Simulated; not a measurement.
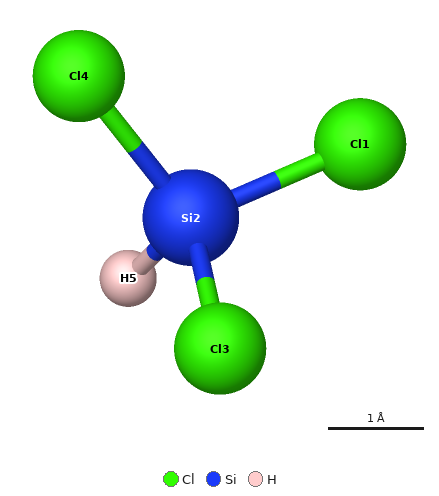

**Figure 1.** The starting structure (ball-and-stick view, seen at a tilt; atoms are numbered from 1 in the order of the input). Bond lengths as drawn: Cl–Si 2.03 Å and H–Si 1.47 Å.

SiHCl3 (charge +1): geometry relaxation

- system: SiHCl3, charge +1, multiplicity 2
- method: PBE0/def2-SVP, UKS

The geometry comes from this level: PBE0-D4/def2-TZVP. Figures and captions count atoms from 1; the log counts them from 0 in places.

The input
```yaml
crystal:
  periodic: [false, false, false]
  atoms:
    - symbol: Cl
      position_ang: [1.690930, -0.571430, 0.891880]
    - symbol: Si
      position_ang: [-0.081300, -0.012690, 0.075440]
    - symbol: Cl
      position_ang: [0.017700, 1.933700, -0.491290]
    - symbol: Cl
      position_ang: [-0.476020, -1.170520, -1.544190]
    - symbol: H
      position_ang: [-1.151310, -0.179060, 1.068150]
basis:
  gaussian:
    orbitals: def2-SVP
total_charge: 1
magnetization:
  spin_polarized: true
  initial_magnetization: 1
relax: {}
hamiltonian:
  xc: {name: PBE0}
```

Launched with:
```bash
dft run job.yaml --threads 1 --pin off --max-ram 3480MiB --events-out events.jsonl --progress --plain --runs-dir runs
```

Output
```
The last accepted step is kept in runs//last_step.txt (removed where the run ends without a failure and the disk answers)
Functional definition: PBE0
  name "PBE0"
  parameter a = 0.25
  parameter kappa = 0.804
  parameter beta = 0.06672455060314922
  exchange = (1 - a)*pbe_x(kappa = kappa, mu = beta*pi^2/3) + a*exact_x
  correlation = pbe_c(beta = beta)
745 factors; integrals over basis functions are off by at most 2.1e-4 eV
mean field evaluation 1: about -45424.0358 eV, gradient 1.0e1 eV
mean field evaluation 2: about -45424.3812 eV, gradient 5.8e0 eV
mean field evaluation 4: about -45424.5199 eV, gradient 4.6e-1 eV
mean field evaluation 8: about -45424.5221 eV, gradient 1.0e-2 eV
mean field evaluation 16: about -45424.5221 eV, gradient 1.1e-4 eV
mean field evaluation 32: about -45424.5136 eV, gradient 5.8e-1 eV
mean field -45424.52212665 eV, -1669.3203983075 hartree, gradient 3.8e-6 eV, S^2 0.755212; 5 other end points of the search recorded, 0 dependent functions left out
the calculation of the forces begins
reference -45424.52214599 eV, -1669.3203990182 hartree; 33, 32 occupied and 44, 45 virtual orbitals, 745 factors
relax step   1: F+E_penalty+E_count = -45424.52212665 eV  Δ(F+E_penalty+E_count) = +0.000e0 eV  max|allowed force component| = 9.925e-1 eV/Å  Δτ_max = 0.0000 Å  (116 SCF iters, accepted)
these checks for a lower state are left out or cut short: starts, cluster_reference, orbital_swaps, neighbouring_geometries, increment
745 factors; integrals over basis functions are off by at most 2.4e-4 eV
mean field -45424.60889477 eV, -1669.3235869770 hartree, gradient 1.2e-5 eV, S^2 0.755063; 0 other end points of the search recorded, 0 dependent functions left out
[... from here on the field's lines of each further geometry are left out, up to the last ...]
relax step   2: F+E_penalty+E_count = -45424.60889477 eV  Δ(F+E_penalty+E_count) = -8.677e-2 eV  max|allowed force component| = 3.635e-1 eV/Å  Δτ_max = 0.1258 Å  (38 SCF iters, accepted)
relax step   3: F+E_penalty+E_count = -45424.61870153 eV  Δ(F+E_penalty+E_count) = -9.807e-3 eV  max|allowed force component| = 3.074e-2 eV/Å  Δτ_max = 0.0280 Å  (35 SCF iters, accepted)
relax step   4: F+E_penalty+E_count = -45424.61877341 eV  Δ(F+E_penalty+E_count) = -7.188e-5 eV  max|allowed force component| = 6.991e-3 eV/Å  Δτ_max = 0.0020 Å  (31 SCF iters, accepted)
relax step   5: F+E_penalty+E_count = -45424.61980064 eV  Δ(F+E_penalty+E_count) = -1.027e-3 eV  max|allowed force component| = 8.000e-2 eV/Å  Δτ_max = 0.0259 Å  (46 SCF iters, accepted)
relax step   6: F+E_penalty+E_count = -45424.62092500 eV  Δ(F+E_penalty+E_count) = -1.124e-3 eV  max|allowed force component| = 9.625e-2 eV/Å  Δτ_max = 0.0084 Å  (44 SCF iters, accepted)
relax step   7: F+E_penalty+E_count = -45424.62931966 eV  Δ(F+E_penalty+E_count) = -8.395e-3 eV  max|allowed force component| = 1.484e-1 eV/Å  Δτ_max = 0.0270 Å  (50 SCF iters, accepted)
relax step   8: F+E_penalty+E_count = -45424.66333344 eV  Δ(F+E_penalty+E_count) = -3.401e-2 eV  max|allowed force component| = 3.123e-1 eV/Å  Δτ_max = 0.0559 Å  (50 SCF iters, accepted)
relax step   9: F+E_penalty+E_count = -45424.77277235 eV  Δ(F+E_penalty+E_count) = -1.094e-1 eV  max|allowed force component| = 6.943e-1 eV/Å  Δτ_max = 0.1247 Å  (46 SCF iters, accepted)
relax step  10: F+E_penalty+E_count = -45424.78301566 eV  Δ(F+E_penalty+E_count) = -1.024e-2 eV  max|allowed force component| = 6.642e-1 eV/Å  Δτ_max = 0.1952 Å  (38 SCF iters, accepted)
relax step  11: F+E_penalty+E_count = -45424.81442616 eV  Δ(F+E_penalty+E_count) = -3.141e-2 eV  max|allowed force component| = 5.582e-1 eV/Å  Δτ_max = 0.0510 Å  (34 SCF iters, accepted)
relax step  12: F+E_penalty+E_count = -45424.83629014 eV  Δ(F+E_penalty+E_count) = -2.186e-2 eV  max|allowed force component| = 1.023e-1 eV/Å  Δτ_max = 0.0410 Å  (35 SCF iters, accepted)
relax step  13: F+E_penalty+E_count = -45424.83660557 eV  Δ(F+E_penalty+E_count) = -3.154e-4 eV  max|allowed force component| = 1.415e-2 eV/Å  Δτ_max = 0.0071 Å  (33 SCF iters, accepted)
relax step  14: F+E_penalty+E_count = -45424.83660706 eV  Δ(F+E_penalty+E_count) = -1.491e-6 eV  max|allowed force component| = 3.458e-2 eV/Å  Δτ_max = 0.0045 Å  (32 SCF iters, accepted)
the calculation of the forces begins
reference -45424.83670365 eV, -1669.3319587991 hartree; 33, 32 occupied and 44, 45 virtual orbitals, 745 factors
relax step  15: F+E_penalty+E_count = -45424.83668420 eV  Δ(F+E_penalty+E_count) = -7.715e-5 eV  max|allowed force component| = 9.617e-3 eV/Å  Δτ_max = 0.0018 Å  (31 SCF iters, accepted)
745 factors; integrals over basis functions are off by at most 3.0e-4 eV
mean field evaluation 160: about -45424.2640 eV, gradient 1.1e1 eV
```

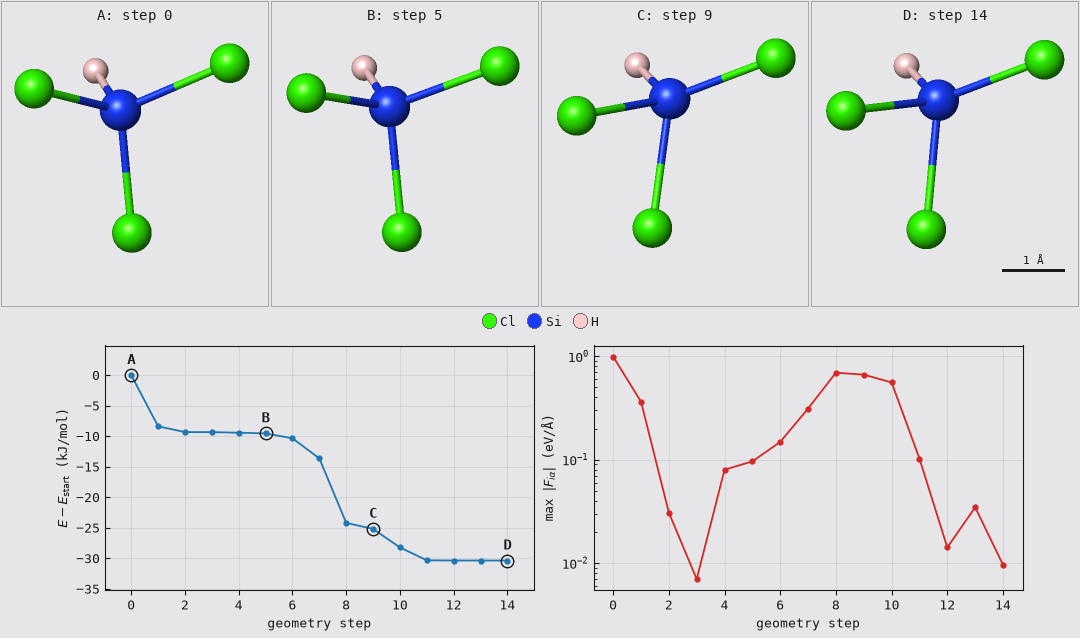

**Figure 2.** Frames of the relaxation (ball-and-stick view, seen at a tilt) above the curves, on which the letters mark them (the first geometry is step 0 here and step 1 in the log).

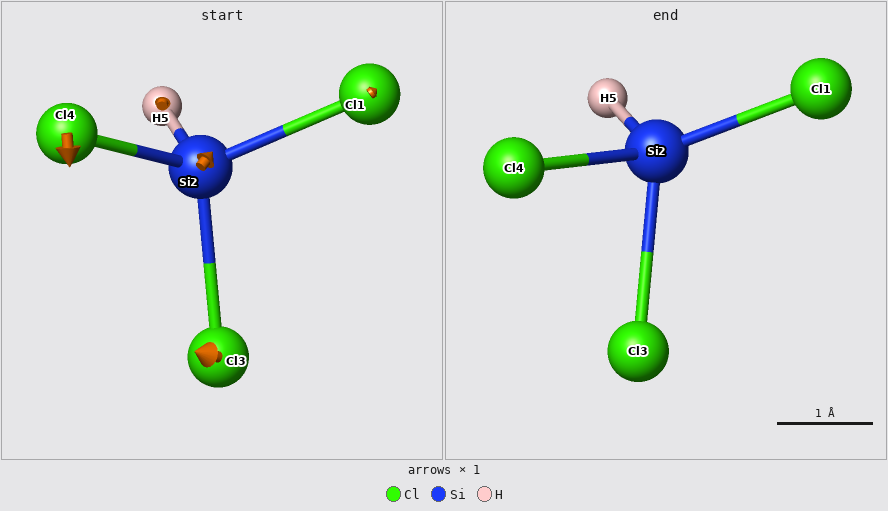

**Figure 3.** Before (left) and after (right) the relaxation, at one scale (ball-and-stick view, seen at a tilt). The orange arrows give the displacements, at true length. The largest moves after the best rigid fit, 0.37 Å, are those of Cl3 and Cl4. Largest moves by element: Cl 0.37 Å, Si 0.23 Å, H 0.13 Å. Among the contacts that change: Si2–Cl3 2.030 → 2.115 Å, Cl1–Si2 2.030 → 1.982 Å. Among the angles that change: Cl3–Si2–Cl4 109.5° → 80.1°, Cl1–Si2–H5 109.5° → 118.9°, Cl1–Si2–Cl3 109.5° → 113.5°. After 14 geometry steps the energy has fallen by 30.4 kJ/mol. Largest force component: 0.99 eV/Å at the start, 0.0096 eV/Å at the end. (Atoms are counted from 1 in the order of the input.)

```
mean field -45424.83668420 eV, -1669.3319580844 hartree, gradient 1.1e-5 eV, S^2 0.753932; 3 other end points of the search recorded, 0 dependent functions left out
the calculation of the forces begins
reference -45424.83670365 eV, -1669.3319587991 hartree; 33, 32 occupied and 44, 45 virtual orbitals, 745 factors
Total energy: -45424.83670365 eV, -1669.3319587991 hartree
Atom 0 at     1.745542    -0.605857     0.970045 Å, force     0.009565    -0.003415     0.004043 eV/Å
Atom 1 at    -0.043902    -0.091450     0.289498 Å, force    -0.009617     0.002213    -0.001223 eV/Å
Atom 2 at    -0.046401     1.728378    -0.787779 Å, force    -0.000311     0.002198    -0.001530 eV/Å
Atom 3 at    -0.450553    -0.821443    -1.653334 Å, force    -0.000627    -0.000246     0.000278 eV/Å
Atom 4 at    -1.204686    -0.209628     1.181559 Å, force     0.000991    -0.000749    -0.001569 eV/Å
Dipole moment:    -0.359975     0.009224     0.140628 e Å
```

Trajectory as extended XYZ (Å, eV, eV/Å), 15 frames, from step=1 to step=15
```
5
Properties=species:S:1:pos:R:3:forces:R:3 step=1 energy=-45424.52213
Cl    1.6909   -0.5714    0.8919    0.5394  -0.0518  -0.1004
Si   -0.0813   -0.0127    0.0754   -0.9925  -0.1550   0.9210
Cl    0.0177    1.9337   -0.4913    0.2676   0.3566  -0.3257
Cl   -0.4760   -1.1705   -1.5442    0.1871  -0.1492  -0.4965
H    -1.1513   -0.1791    1.0681   -0.0016  -0.0006   0.0016
5
Properties=species:S:1:pos:R:3:forces:R:3 step=2 energy=-45424.60889
Cl    1.7201   -0.5462    0.8037   -0.2182   0.0287   0.0180
Si   -0.1729   -0.0269    0.1605    0.3635   0.0567  -0.3371
Cl    0.0885    1.8968   -0.5452   -0.0929  -0.1596   0.1218
Cl   -0.3930   -1.1304   -1.5718   -0.0558   0.0736   0.2005
H    -1.2426   -0.1934    1.1529    0.0034   0.0007  -0.0032
5
Properties=species:S:1:pos:R:3:forces:R:3 step=3 energy=-45424.61870
Cl    1.7133   -0.5517    0.8231   -0.0285   0.0087  -0.0122
Si   -0.1525   -0.0238    0.1415    0.0223   0.0034  -0.0206
Cl    0.0728    1.9046   -0.5332   -0.0022  -0.0307   0.0094
Cl   -0.4114   -1.1390   -1.5655    0.0056   0.0182   0.0260
H    -1.2222   -0.1902    1.1340    0.0028   0.0004  -0.0026
5
Properties=species:S:1:pos:R:3:forces:R:3 step=4 energy=-45424.61877
Cl    1.7119   -0.5510    0.8219    0.0058  -0.0020   0.0033
Si   -0.1525   -0.0238    0.1415   -0.0049  -0.0010   0.0049
Cl    0.0731    1.9027   -0.5330   -0.0001   0.0070  -0.0018
Cl   -0.4105   -1.1377   -1.5642   -0.0019  -0.0041  -0.0055
H    -1.2221   -0.1902    1.1338    0.0009   0.0002  -0.0009
5
Properties=species:S:1:pos:R:3:forces:R:3 step=5 energy=-45424.61980
Cl    1.7163   -0.5454    0.8384   -0.0489   0.0163  -0.0106
Si   -0.1449   -0.0337    0.1480    0.0684  -0.0800   0.0718
Cl    0.0707    1.8900   -0.5477   -0.0040   0.0437  -0.0354
Cl   -0.4226   -1.1174   -1.5748   -0.0114   0.0152  -0.0195
H    -1.2195   -0.1936    1.1361   -0.0041   0.0048  -0.0062
5
Properties=species:S:1:pos:R:3:forces:R:3 step=6 energy=-45424.62093
Cl    1.7170   -0.5455    0.8432   -0.0571   0.0177  -0.0096
Si   -0.1415   -0.0369    0.1515    0.0940  -0.0803   0.0963
Cl    0.0684    1.8868   -0.5540   -0.0121   0.0317  -0.0450
Cl   -0.4253   -1.1100   -1.5777   -0.0171   0.0238  -0.0336
H    -1.2187   -0.1944    1.1369   -0.0078   0.0070  -0.0080
5
Properties=species:S:1:pos:R:3:forces:R:3 step=7 energy=-45424.62932
Cl    1.7207   -0.5460    0.8554   -0.0351  -0.0021   0.0300
Si   -0.1257   -0.0517    0.1677    0.1331  -0.0310   0.1484
Cl    0.0590    1.8773   -0.5732   -0.0546  -0.0667  -0.0937
Cl   -0.4335   -1.0862   -1.5862   -0.0354   0.0955  -0.0764
H    -1.2204   -0.1934    1.1361   -0.0080   0.0043  -0.0084
5
Properties=species:S:1:pos:R:3:forces:R:3 step=8 energy=-45424.66333
Cl    1.7255   -0.5513    0.8751    0.1646  -0.1019   0.1577
Si   -0.0930   -0.0795    0.2035    0.0051   0.1103   0.1865
Cl    0.0373    1.8597   -0.6119   -0.1483  -0.3123  -0.2125
Cl   -0.4449   -1.0398   -1.6019   -0.0421   0.3115  -0.1044
H    -1.2250   -0.1892    1.1352    0.0207  -0.0076  -0.0273
5
Properties=species:S:1:pos:R:3:forces:R:3 step=9 energy=-45424.77277
Cl    1.7423   -0.5817    0.9399   -0.3477   0.0534  -0.1272
Si   -0.0705   -0.0890    0.2361    0.5203  -0.1058   0.6943
Cl   -0.0099    1.7929   -0.7059   -0.1078  -0.1728  -0.2702
Cl   -0.4550   -0.9221   -1.6304   -0.0365   0.2284  -0.2546
H    -1.2069   -0.2001    1.1603   -0.0283  -0.0032  -0.0422
5
Properties=species:S:1:pos:R:3:forces:R:3 step=10 energy=-45424.78302
Cl    1.7568   -0.6204    1.0019   -0.0488   0.0276  -0.0519
Si   -0.0299   -0.1058    0.3158   -0.0495   0.1492  -0.2106
Cl   -0.0730    1.6758   -0.8488    0.1489   0.5008   0.3547
Cl   -0.4522   -0.7360   -1.6616   -0.0534  -0.6642  -0.1318
H    -1.2017   -0.2137    1.1927    0.0027  -0.0133   0.0397
5
Properties=species:S:1:pos:R:3:forces:R:3 step=11 energy=-45424.81443
Cl    1.7565   -0.6155    0.9738   -0.0363   0.0358  -0.0116
Si   -0.0330   -0.0877    0.3006   -0.5539  -0.0794   0.2815
Cl   -0.0528    1.7081   -0.8217    0.0517   0.1747   0.1386
Cl   -0.4425   -0.7861   -1.6607   -0.0196  -0.2095  -0.0028
H    -1.2280   -0.2188    1.2079    0.5582   0.0785  -0.4057
5
Properties=species:S:1:pos:R:3:forces:R:3 step=12 energy=-45424.83629
Cl    1.7454   -0.6043    0.9737   -0.0179  -0.0042  -0.0149
Si   -0.0451   -0.0950    0.2886    0.1023   0.0257  -0.0416
Cl   -0.0471    1.7265   -0.7871    0.0011   0.0107  -0.0030
Cl   -0.4528   -0.8194   -1.6550    0.0019  -0.0135   0.0007
H    -1.2004   -0.2078    1.1798   -0.0874  -0.0188   0.0589
5
Properties=species:S:1:pos:R:3:forces:R:3 step=13 energy=-45424.83661
Cl    1.7453   -0.6099    0.9693   -0.0048   0.0138   0.0007
Si   -0.0436   -0.0888    0.2901    0.0114  -0.0115  -0.0010
Cl   -0.0492    1.7303   -0.7891    0.0056  -0.0082   0.0072
Cl   -0.4482   -0.8220   -1.6512   -0.0066   0.0005  -0.0142
H    -1.2044   -0.2096    1.1810   -0.0056   0.0055   0.0072
5
Properties=species:S:1:pos:R:3:forces:R:3 step=14 energy=-45424.83661
Cl    1.7465   -0.6055    0.9694   -0.0245   0.0045  -0.0036
Si   -0.0453   -0.0917    0.2907    0.0309   0.0099  -0.0346
Cl   -0.0452    1.7293   -0.7887   -0.0052  -0.0267   0.0141
Cl   -0.4502   -0.8218   -1.6542    0.0014   0.0116   0.0240
H    -1.2058   -0.2104    1.1828   -0.0026   0.0008   0.0000
5
Properties=species:S:1:pos:R:3:forces:R:3 step=15 energy=-45424.83668
Cl    1.7455   -0.6059    0.9700    0.0096  -0.0034   0.0040
Si   -0.0439   -0.0915    0.2895   -0.0096   0.0022  -0.0012
Cl   -0.0464    1.7284   -0.7878   -0.0003   0.0022  -0.0015
Cl   -0.4506   -0.8214   -1.6533   -0.0006  -0.0002   0.0003
H    -1.2047   -0.2096    1.1816    0.0010  -0.0007  -0.0016
```

Summary

| quantity | value |
| --- | --- |
| outcome | converged |
| total energy | −1669.331959 hartree |
| basis functions | 77 |
| largest force | 0.011 eV/Å |
| ⟨S²⟩ | 0.754 |
| SCF solution under orbital rotations | stable |
| hardware | 1 thread of Arm Neoverse V2, 24 GiB of memory available, shared host |
| wall time | 83 s |
| peak memory | 0.24 GiB |
